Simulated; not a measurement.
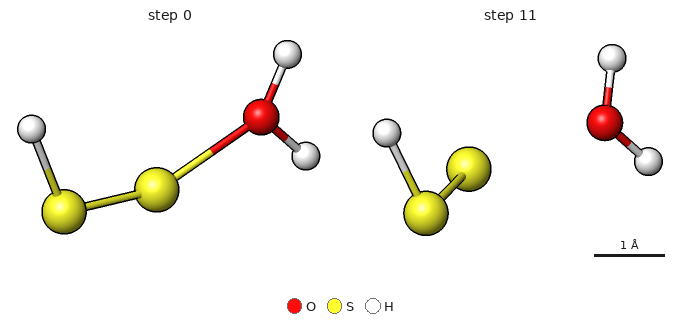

The structure of H3S2O (charge +1) before (left) and after (right) a relaxation, at one scale.

A ball-and-stick model, seen at a tilt.

These are results of RKS PBE-D4/def2-SVP, not measurements.

The input:
```yaml
crystal:
  periodic: [false, false, false]
  atoms:
    - {symbol: O, position_ang: [-1.168458, 0.327695, -0.466818]}
    - {symbol: S, position_ang: [0.349333, -0.708391, -0.043875]}
    - {symbol: S, position_ang: [1.919061, -0.853005, 0.520181]}
    - {symbol: H, position_ang: [-1.825105, -0.239090, -1.094534]}
    - {symbol: H, position_ang: [-1.640319, 1.158791, -0.252988]}
    - {symbol: H, position_ang: [2.365488, 0.314001, 1.338035]}
basis:
  gaussian: {orbitals: def2-SVP}
total_charge: 1
hamiltonian: {xc: pbe, dispersion: d4}
relax: {f_tol: 0.03, max_steps: 250}
```

Command:
```bash
dft run in.yaml --threads 2 --pin off --events-out ev --progress --plain --max-ram 4352MiB
```

Q: Describe what moved and what it gained.

A: Over 8 accepted moves (11 points after the start) the energy falls by 384.5 kJ/mol. Largest force component: 14 eV/Å at the start, 0.011 eV/Å at the end. The line search rejected the trial steps at points 6, 8, 10 of the run, counted from 0. The atom that moves furthest after the best rigid fit is S2 (0.77 Å). By element the largest moves are S 0.77 Å, H 0.37 Å, O 0.25 Å. Some distances before and after: S2–S3 1.674 → 1.956 Å, O1–S2 1.886 → 2.096 Å, S3–H6 1.493 → 1.385 Å, O1–H4 1.071 → 0.987 Å. Bond angles that change, for instance: S2–S3–H6 113.4° → 101.1°.

Cost: the run behind this (6 atoms in its input) took 9 s of wall time on 2 threads of Arm Neoverse V2. The host was shared with other jobs. The program was a development build.
